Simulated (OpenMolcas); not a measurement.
# Ho³⁺ in KCdF3: CASSCF levels and susceptibility

Aim: the ligand-field states of Ho³⁺ in this surrounding, its lowest levels with spin-orbit coupling and its magnetic susceptibility.

Program: OpenMolcas 26.06. Level of theory: state-averaged CASSCF, spin-orbit coupling by RASSI with atomic mean-field integrals. These are calculated values, not measurements, unless marked.

## Step 1: The atom as given

- Species: Ho³⁺ (holmium, Z = 67, 64 electrons)
- Basis: ANO-RCC-VDZP [7s6p4d2f1g], 176 functions with the ligands
- Scalar Hamiltonian: DKH2, point nucleus
- Inactive shells: 1s 2s 2p 3s 3p 3d 4s 4p 4d 5s 5p of the metal, and all ligand shells
- Active space: 10 electrons in 7 orbitals (4f)
- Some configurations of this space: 4f10
- Orbitals: optimised for the highest spin of each parity, averaged over all roots

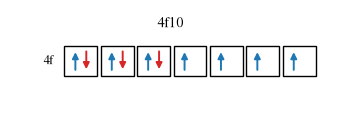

The shells outside the core, filled by Hund's rule for the drawing.

Ho³⁺ is taken with its 6 nearest fluoride ions at 2.151 Å, on the cation site of KCdF3 (a = 4.302 Å). The rest of the host is ab initio model potentials to 7.6 Å, with orthogonalisation functions on the cations behind the ligands, and point charges beyond; the distance is set by hand, nothing relaxes, and no local charge compensation is placed. Ligand basis ANO-RCC-VDZP.

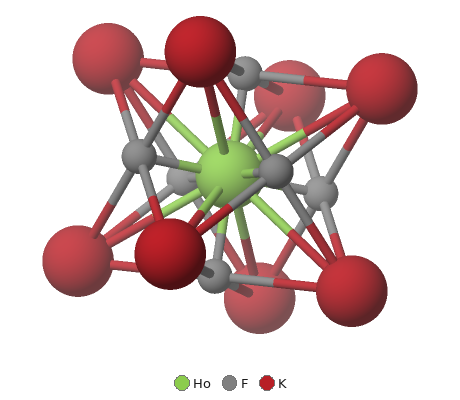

The cluster and the nearest host cations, which are model potentials (holmium green, fluorine grey, potassium red); what lies farther out is not drawn.

```xyz
15

Ho    0.0000    0.0000    0.0000
F     2.1510    0.0000    0.0000
F     0.0000    2.1510    0.0000
F    -2.1510    0.0000    0.0000
F     0.0000   -2.1510    0.0000
F     0.0000    0.0000    2.1510
F     0.0000    0.0000   -2.1510
K     2.1510   -2.1510   -2.1510
K    -2.1510    2.1510    2.1510
K     2.1510   -2.1510    2.1510
K    -2.1510    2.1510   -2.1510
K     2.1510    2.1510   -2.1510
K    -2.1510   -2.1510    2.1510
K     2.1510    2.1510    2.1510
K    -2.1510   -2.1510   -2.1510
```

The work runs as a chain of OpenMolcas steps in one folder; each step below is one input file. Labels, J, g values, rates, χT and fits are worked out afterwards by a script from the matrices that RASSI stores.

## Step 2: Basis and integrals

a.inp reads:

```
&GATEWAY
Basis set
Ho.ANO-RCC-VDZP.
Ho1 0.0 0.0 0.0 Angstrom
End of basis
Basis set
F.ANO-RCC-VDZP.
L1 2.151000 0.000000 0.000000 Angstrom
L2 0.000000 2.151000 0.000000 Angstrom
L3 0.000000 0.000000 2.151000 Angstrom
End of basis
Basis set
Cd.EMB-AIMP.Lopez-Moraza.11s7p.1s1p.ECP.KCdF3.
PseudoCharge
* 3 symmetry-unique lattice sites within 7.6 angstrom
End of basis
Basis set
K.EMB-AIMP.Lopez-Moraza.0s.0s.ECP.KCdF3.
PseudoCharge
* 16 symmetry-unique lattice sites within 7.6 angstrom
End of basis
Basis set
Cd.EMB-AIMP.Lopez-Moraza.0s.0s.ECP.KCdF3.
PseudoCharge
* 10 symmetry-unique lattice sites within 7.6 angstrom
End of basis
Basis set
F.EMB-AIMP.Lopez-Moraza.0s.0s.ECP.KCdF3.
PseudoCharge
* 27 symmetry-unique lattice sites within 7.6 angstrom
End of basis
Symmetry
XYZ
AngMom=0.0 0.0 0.0
AMFI
RICD
XField
1533 Angstrom 0
* Evjen-weighted lattice charges
&SEWARD
```

Launch:

```console
OMP_NUM_THREADS=1 MOLCAS_MEM=2457 MOLCAS_PROJECT=a pymolcas a.inp > a.log
```

The log of the run:

```text
Basis set label: HO.ANO-RCC...7S6P4D2F1G.

      Electronic valence basis set:
      ------------------
      Associated Effective Charge  67.000000 au
      Associated Actual Charge     67.000000 au
      Nuclear Model: Point charge

      Shell  nPrim  nBasis  Cartesian Spherical Contaminant
         s      25       7        X
         p      22       6        X
         d      15       4                 X
         f      11       2                 X
         g       4       1                 X
                  Relativistic Douglas-Kroll-Hess integrals:
                    - DKH order of Hamiltonian: 2
                    - DKH order of Properties : 0
                  Atomic mean-field integrals
```

## Step 3: CASSCF: quintets, 35 roots

a.inp reads:

```
&RASSCF
FileOrb=start.orb
Symmetry=1
Spin=5
nActEl=10 0 0
Inactive=30 27
Ras2=0 7
CIRoot=35 35 1
SDav=35
CIMx=300
Iter=150 100
PrWF=0.3
OrbListing=Nothing
MaxOrb=0
LevShft=1.0
>>> COPY $Project.JobIph JOB001
```

Launch:

```console
OMP_NUM_THREADS=1 MOLCAS_MEM=2457 MOLCAS_PROJECT=a pymolcas a.inp > a.log
```

start.orb holds start orbitals that the driver prepared beforehand, or those of the step before.

The log of the run (excerpt; [...] marks lines left out):

```text
[...]
      Number of active orbitals                  7
[...]
      Spin quantum number                      2.0
[...]
      Active orbitals                            0   7
[...]
      Number of CSFs                            35
      Number of root(s) required                35
[...]
      Convergence after 12 iterations
[...]
      Natural orbitals and occupation numbers for root  1
      sym 2:   1.852941   1.000000   1.147059   1.147059   1.147059   1.852941   1.852941
      Natural orbitals and occupation numbers for root  2
      sym 2:   1.646950   1.013337   1.416782   1.341401   1.423180   1.575267   1.583082
      Natural orbitals and occupation numbers for root  3
      sym 2:   1.650611   1.338241   1.013559   1.416454   1.426417   1.583484   1.571235
::    RASSCF root number  1 Total energy: -13204.24372891
::    RASSCF root number  2 Total energy: -13204.24301744
::    RASSCF root number  3 Total energy: -13204.24301744
[...]
::    RASSCF root number 27 Total energy: -13204.11404643
::    RASSCF root number 28 Total energy: -13204.11404643
::    RASSCF root number 29 Total energy: -13204.11404643
::    RASSCF root number 30 Total energy: -13204.11192848
```

## Step 4: CASSCF: triplets, 162 roots

a.inp reads:

```
&RASSCF
FileOrb=start.orb
Symmetry=1
Spin=3
nActEl=10 0 0
Inactive=30 27
Ras2=0 7
CIRoot=162 162 1
SDav=210
CIMx=300
Iter=150 100
PrWF=0.3
OrbListing=Nothing
MaxOrb=0
CIOnly
LevShft=1.0
>>> COPY $Project.JobIph JOB002
```

The log of the run (excerpt; [...] marks lines left out):

```text
[...]
      Number of active orbitals                  7
[...]
      Spin quantum number                      1.0
[...]
      Active orbitals                            0   7
[...]
      Number of CSFs                           210
      Number of root(s) required               162
[...]
      Natural orbitals and occupation numbers for root  1
      sym 2:   1.458993   1.388417   1.403387   1.424497   1.403387   1.458993   1.462327
      Natural orbitals and occupation numbers for root  2
      sym 2:   1.462327   1.403387   1.388417   1.424497   1.458993   1.403387   1.458993
      Natural orbitals and occupation numbers for root  3
      sym 2:   1.458993   1.403387   1.403387   1.388417   1.424497   1.462327   1.458993
::    RASSCF root number  1 Total energy: -13204.14625980
::    RASSCF root number  2 Total energy: -13204.14625980
::    RASSCF root number  3 Total energy: -13204.14625980
[...]
::    RASSCF root number 27 Total energy: -13204.10954550
::    RASSCF root number 28 Total energy: -13204.10954550
::    RASSCF root number 29 Total energy: -13204.10948167
::    RASSCF root number 30 Total energy: -13204.10948167
```

CIOnly: the orbitals of an earlier block are kept, and only the CI is solved.

## Step 5: Reference wave functions, singlets, 162 roots

a.inp reads:

```
&RASSCF
FileOrb=start.orb
Symmetry=1
Spin=1
nActEl=10 0 0
Inactive=30 27
Ras2=0 7
CIRoot=162 162 1
SDav=196
CIMx=300
Iter=150 100
PrWF=0.3
OrbListing=Nothing
MaxOrb=0
CIOnly
LevShft=1.0
>>> COPY $Project.JobIph JOB003
```

The log of the run (excerpt; [...] marks lines left out):

```text
[...]
      Number of active orbitals                  7
[...]
      Spin quantum number                      0.0
[...]
      Active orbitals                            0   7
[...]
      Number of CSFs                           196
      Number of root(s) required               162
[...]
      Natural orbitals and occupation numbers for root  1
      sym 2:   1.660526   1.146338   1.275182   1.281725   1.275131   1.660111   1.700987
      Natural orbitals and occupation numbers for root  2
      sym 2:   1.700944   1.146340   1.281720   1.275180   1.275135   1.660151   1.660529
      Natural orbitals and occupation numbers for root  3
      sym 2:   1.660510   1.146331   1.275183   1.275127   1.281739   1.701106   1.660005
::    RASSCF root number  1 Total energy: -13204.08819516
::    RASSCF root number  2 Total energy: -13204.08819516
::    RASSCF root number  3 Total energy: -13204.08819516
[...]
::    RASSCF root number 27 Total energy: -13204.05620567
::    RASSCF root number 28 Total energy: -13204.05620567
::    RASSCF root number 29 Total energy: -13204.05447842
::    RASSCF root number 30 Total energy: -13204.05447842
```

CIOnly: the orbitals of an earlier block are kept, and only the CI is solved.

## Step 6: State interaction with spin-orbit coupling

a.inp reads:

```
&RASSI
NrOfJobIphs=3 30 103 31
1 2 3 4 5 6 7 8 9 10 11 12 13 14 15 16 17 18 19 20 21 22 23 24 25 26 27
28 29 30
1 2 3 4 5 6 7 8 9 10 11 12 13 14 15 16 17 18 19 20 21 22 23 24 25 26 27
28 29 30 31 32 33 34 35 36 37 38 39 40 41 42 43 44 45 46 47 48 49 50 51
52 53 54 55 56 57 58 59 60 61 62 63 64 65 66 67 68 69 70 71 72 73 74 75
76 77 78 79 80 81 82 83 84 85 86 87 88 89 90 91 92 93 94 95 96 97 98 99
100 101 102 103
1 2 3 4 5 6 7 8 9 10 11 12 13 14 15 16 17 18 19 20 21 22 23 24 25 26 27
28 29 30 31
IphNames
JOB001
JOB002
JOB003
EJob
SpinOrbit
DIPRint=1.0
SOCoupling=1000.0
Subsets=2
Property=9
'ANGMOM' 1 'ANGMOM' 2 'ANGMOM' 3 'MLTPL  1' 1 'MLTPL  1' 2 'MLTPL  1' 3
'AMFI' 1 'AMFI' 2 'AMFI' 3
SOProperty=3
'ANGMOM' 1 'ANGMOM' 2 'ANGMOM' 3
```

The log of the run:

```text
SPIN-FREE ENERGIES:
  (Shifted by EMIN (a.u.) =     -13204.2437289140)

 SF State       Relative EMIN(au)   Rel lowest level(eV)    D:o, cm**(-1)

     1             0.0000000000        0.0000000000              0.0000
     2             0.0007114749        0.0193602188            156.1507
     3             0.0007114749        0.0193602188            156.1507
     4             0.0007114749        0.0193602188            156.1507
     5             0.0012487114        0.0339791686            274.0605
     6             0.0012487114        0.0339791686            274.0605
     7             0.0026197087        0.0712859061            574.9596
     8             0.0026197087        0.0712859061            574.9596
     9             0.0026197087        0.0712859061            574.9596
    10             0.0027929305        0.0759995095            612.9774
    11             0.0029535390        0.0803698911            648.2269
    12             0.0029535390        0.0803698911            648.2269
    13             0.0029535390        0.0803698911            648.2269
    14             0.0815043670        2.2178468118          17888.1409
    15             0.0815043670        2.2178468118          17888.1409
    16             0.0815043670        2.2178468118          17888.1409
    17             0.0823108777        2.2397930862          18065.1495
    18             0.0827998119        2.2530976624          18172.4582
    19             0.0827998119        2.2530976624          18172.4582
    20             0.0827998119        2.2530976624          18172.4582
    21             0.0835960124        2.2747633823          18347.2040
    31             0.0974691414        2.6522704526          21392.0039
    32             0.0974691414        2.6522704526          21392.0039
    33             0.0974691414        2.6522704526          21392.0039
    34             0.0975081984        2.6533332476          21400.5759
    35             0.0975081984        2.6533332476          21400.5759
    36             0.0975081984        2.6533332476          21400.5759
    37             0.0978264574        2.6619935171          21470.4257
    38             0.0978264574        2.6619935171          21470.4257
    39             0.0978302172        2.6620958263          21471.2509
    40             0.0978302172        2.6620958263          21471.2509
    41             0.0978302172        2.6620958263          21471.2509
    42             0.0978304190        2.6621013174          21471.2951
    43             0.0978649100        2.6630398659          21478.8650
    44             0.0978649100        2.6630398659          21478.8650
    45             0.0978649100        2.6630398659          21478.8650
    46             0.1236138856        3.3637051854          27130.1120
    47             0.1236138856        3.3637051854          27130.1120
    48             0.1236138856        3.3637051854          27130.1120
    49             0.1236432788        3.3645050173          27136.5630
Eigenvalues of complex Hamiltonian:
   -----------------------------------
  (Shifted by EMIN (a.u.) =     -13204.2437289140)

 SO State       Relative EMIN(au)   Rel lowest level(eV)    D:o, cm**(-1)

     1            -0.0358116391        0.0000000008              0.0000
     2            -0.0358116391        0.0000000000              0.0000
     3            -0.0357300913        0.0022190291             17.8977
     4            -0.0357300912        0.0022190296             17.8977
     5            -0.0357300912        0.0022190304             17.8977
     6            -0.0354715677        0.0092538126             74.6370
     7            -0.0344889067        0.0359933818            290.3062
     8            -0.0344889068        0.0359933792            290.3062
     9            -0.0344889067        0.0359933805            290.3062
    10            -0.0341993913        0.0438714962            353.8475
    11            -0.0341993914        0.0438714955            353.8475
    12            -0.0341993913        0.0438714965            353.8475
    13            -0.0339926832        0.0494963103            399.2147
    14            -0.0339926832        0.0494963118            399.2147
    15            -0.0339617591        0.0503377986            406.0017
    16            -0.0339617591        0.0503377989            406.0017
    17            -0.0339617591        0.0503377991            406.0017
    18            -0.0117479736        0.6548056964           5281.3641
    19            -0.0117479736        0.6548056953           5281.3641
    20            -0.0117479736        0.6548056964           5281.3641
    21            -0.0117429067        0.6549435741           5282.4762
    22            -0.0117429067        0.6549435738           5282.4762
    23            -0.0117429066        0.6549435747           5282.4762
    24            -0.0111293396        0.6716395833           5417.1386
    25            -0.0110678728        0.6733121806           5430.6290
    26            -0.0110678728        0.6733121805           5430.6290
    27            -0.0110678728        0.6733121811           5430.6290
    28            -0.0110217164        0.6745681606           5440.7591
    29            -0.0110217164        0.6745681612           5440.7591
    30            -0.0108141845        0.6802153913           5486.3071
    31            -0.0108141846        0.6802153902           5486.3071
    32            -0.0108141845        0.6802153909           5486.3071
    33             0.0053593936        1.1203208728           9035.9972
    34             0.0053593937        1.1203208742           9035.9972
    35             0.0054062176        1.1215950187           9046.2739
    36             0.0054062176        1.1215950185           9046.2739
    37             0.0054062176        1.1215950194           9046.2739
    38             0.0056883798        1.1292730425           9108.2013
    39             0.0058492165        1.1336496331           9143.5009
    40             0.0058492165        1.1336496323           9143.5009
    41             0.0058492165        1.1336496332           9143.5009
Weights of the five most important spin-orbit-free states for each spin-orbit state.

 SO State  Total energy (au)           Spin-free states, spin, and weights
 -------------------------------------------------------------------------------------------------------
    1        -0.035812       4 2.0  0.3081    1 2.0  0.2581    6 2.0  0.0992    5 2.0  0.0992    3 2.0  0.0988
    2        -0.035812       1 2.0  0.2581    2 2.0  0.2518    3 2.0  0.2113    6 2.0  0.0992    5 2.0  0.0992
    3        -0.035730       2 2.0  0.4420    6 2.0  0.2488    1 2.0  0.2098   36 1.0  0.0150   35 1.0  0.0150
    4        -0.035730       3 2.0  0.4417    1 2.0  0.2098    5 2.0  0.2051    6 2.0  0.0455   34 1.0  0.0150
    5        -0.035730       4 2.0  0.4419    1 2.0  0.2098    5 2.0  0.1690    6 2.0  0.0816   34 1.0  0.0150
    6        -0.035472       5 2.0  0.2374    6 2.0  0.2374    4 2.0  0.1472    3 2.0  0.1472    2 2.0  0.1472
    7        -0.034489       9 2.0  0.1858   13 2.0  0.1358    6 2.0  0.1070    4 2.0  0.0913    3 2.0  0.0913
    8        -0.034489       7 2.0  0.1853   11 2.0  0.1360    2 2.0  0.0913    3 2.0  0.0913   12 2.0  0.0748
    9        -0.034489       8 2.0  0.1853   12 2.0  0.1358    2 2.0  0.0913    4 2.0  0.0913    5 2.0  0.0882
   10        -0.034199      11 2.0  0.2430    9 2.0  0.1695    8 2.0  0.1660   10 2.0  0.1149    4 2.0  0.0540
   11        -0.034199      13 2.0  0.2435    7 2.0  0.1695    8 2.0  0.1692   10 2.0  0.1149    2 2.0  0.0542
   12        -0.034199      12 2.0  0.2426    9 2.0  0.1692    7 2.0  0.1660   10 2.0  0.1149    3 2.0  0.0540
```

These steps: 1.9 min of run time, 1 thread of Arm Neoverse V1, shared host.

States without spin-orbit coupling:

```csv
state,degeneracy,E (cm-1),free-ion L (%)
5A2,1,0,I (100)
5T2,3,156,I (100)
5E,2,274,I (100)
5T1,3,575,I (100)
5A1,1,613,I (100)
5T2,3,648,I (100)
5T1,3,17888,F (100)
5A1,1,18065,S (100)
5T2,3,18172,F (100)
5A2,1,18347,F (100)
3T1,3,21392,K (100)
3T2,3,21401,K (100)
3E,2,21470,K (100)
triplet,4,21471,K (100)
3T1,3,21479,K (100)
3T2,3,27130,H (99)
3T1,3,27137,H (99)
3E,2,27395,H (96)
3T1,3,27478,H (98)
5T2,3,27729,G (100)
5E,2,28130,G (100)
5T1,3,28462,G (100)
5A1,1,28927,G (100)
3E,2,29450,G (87)
```

With spin-orbit coupling:

| E (cm-1) | Degeneracy | Label | 2S+1 | J | abs mJ (%) |
| --- | --- | --- | --- | --- | --- |
| 0.0 | 2 | E | 5 | 8.00 | 2 (50) |
| 17.9 | 3 | T1 | 5 | 8.00 | 1 (37) |
| 74.6 | 1 | A1 | 5 | 8.00 | 0 (52) |
| 290.3 | 3 | T1 | 5 | 8.00 | 4 (31) |
| 353.8 | 3 | T2 | 5 | 8.00 | 5 (45) |
| 399.2 | 2 | E | 5 | 8.00 | 6 (50) |
| 406.0 | 3 | T2 | 5 | 8.00 | 6 (28) |
| 5281 | 3 | T1 | 5 | 7.00 | 7 (34) |
| 5282 | 3 | T2 | 5 | 7.00 | 2 (33) |
| 5417 | 1 | A2 | 5 | 7.00 | 2 (54) |
| 5431 | 3 | T2 | 5 | 7.00 | 3 (45) |
| 5441 | 2 | E | 5 | 7.00 | 4 (50) |
| 5486 | 3 | T1 | 5 | 7.00 | 5 (55) |
| 9036 | 2 | E | 5 | 6.00 | 0 (44) |
| 9046 | 3 | T2 | 5 | 6.00 | 1 (53) |
| 9108 | 1 | A2 | 5 | 6.00 | 2 (69) |
| 9144 | 3 | T2 | 5 | 6.00 | 5 (34) |
| 9171 | 3 | T1 | 5 | 5.99 | 4 (33) |
| 9201 | 1 | A1 | 5 | 6.00 | 4 (87) |
| 11808 | 3 | T1 | 5 | 5.01 | 5 (35) |
| 11881 | 3 | T2 | 5 | 5.01 | 2 (33) |
| 11905 | 2 | E | 5 | 4.99 | 2 (50) |
| 11937 | 3 | T1 | 5 | 4.99 | 3 (58) |
| 13955 | 2 | E | 5 | 4.01 | 2 (50) |

The table of states holds 24 of 68 computed; the rest, higher up, is left out.

Powder χT (cm³ K/mol): 1.98 at 2 K, 4.89 at 5 K, 8.33 at 10 K, 10.74 at 20 K, 12.12 at 50 K, 12.77 at 100 K, 13.14 at 150 K, 13.37 at 200 K, 13.51 at 250 K, 13.61 at 300 K.

The orbitals of the open shell are 99 to 100 % metal; the Mulliken charge of the metal is +2.33 e.

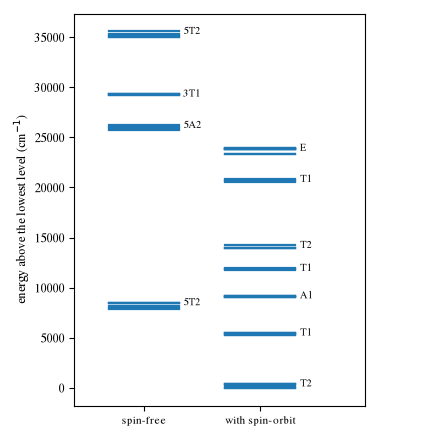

The states in the field without (left) and with (right) spin-orbit coupling.

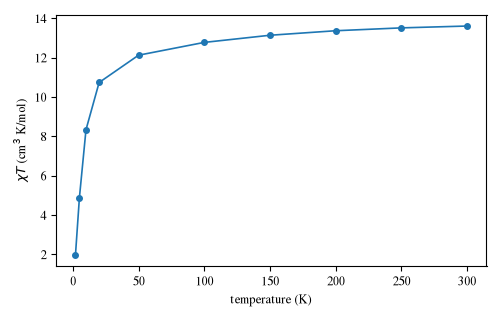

χT against temperature.

Stevens parameters of the J = 8 multiplet, 406 cm⁻¹ wide (cm⁻¹): B40 = -7.981e-03, B44 = -3.988e-02, B60 = -2.312e-05, B64 = 4.863e-04.

## Step 7: Outcome

| quantity | value |
| --- | --- |
| method | CASSCF |
| spin-free ground state | 5A2, 1-fold in its orbital part |
| first state of the same spin within the active space | 5T2 at 156 cm⁻¹ |
| lowest level | 2-fold E, g = 0.00, 0.00, 0.00 |
| next level | 17.9 cm⁻¹ |
| χT at 300 K | 13.61 cm³ K/mol |
| effective moment at 300 K | 10.43 μB |

The spin-free ground state (5A2) comes to 100 % from free-ion I terms and keeps the highest spin of the shell. The triplets, singlets rest on orbitals optimised for another spin in at least one step, which raises them against the optimised states. Not all states of the active space went into the spin-orbit step. High states of lower spin are left out of the spin-orbit mixing, and CASSCF puts spin-flip levels too high. Spin-orbit splittings of 6p shells come out too small at this level.
